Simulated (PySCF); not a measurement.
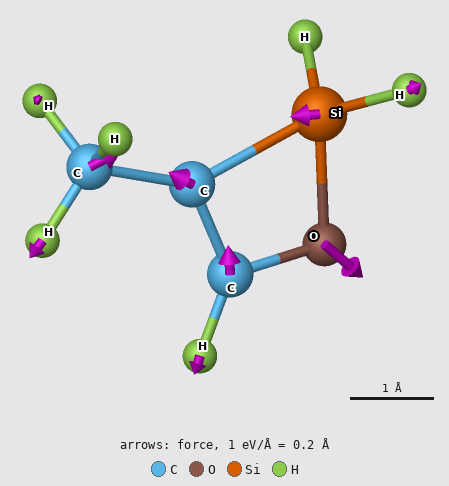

Starting geometry of C3H6OSi with the computed forces as purple arrows. Style: ball-and-stick. Shown from a free direction.

The start comes from GFN2-xTB. Its atoms were then displaced at random by about 0.01 Å.

Computed with PySCF 2.14.0, density-fitted response routines, PBE0-D3(BJ)/def2-SVP geometry optimisation, gas phase. 

Is this structure relaxed? If not, where do the atoms go?

It isn't relaxed: the largest force vector, on the O atom, is 3.68 eV/Å. The final displacements follow the starting forces only in part (cosine between the two patterns 0.66). After 5 geometry steps the energy has fallen by 0.316 eV. The atom that moves furthest after the best rigid fit is the O atom (0.10 Å). Largest moves by element: O 0.10 Å, H 0.06 Å, Si 0.04 Å, C 0.03 Å. Some distances before and after: O–Si 1.675 → 1.738 Å, H–Si 1.442 → 1.490 Å, C–Si 1.892 → 1.851 Å, C–H 1.064 → 1.102 Å. Among the angles between lasting bonds that change: C–O–Si 94.1° → 86.9°, H–Si–H 115.9° → 109.5°, C–C–O 106.7° → 111.9°. The run took 23 s on 1 thread of Arm Neoverse V1, with other jobs on the host.
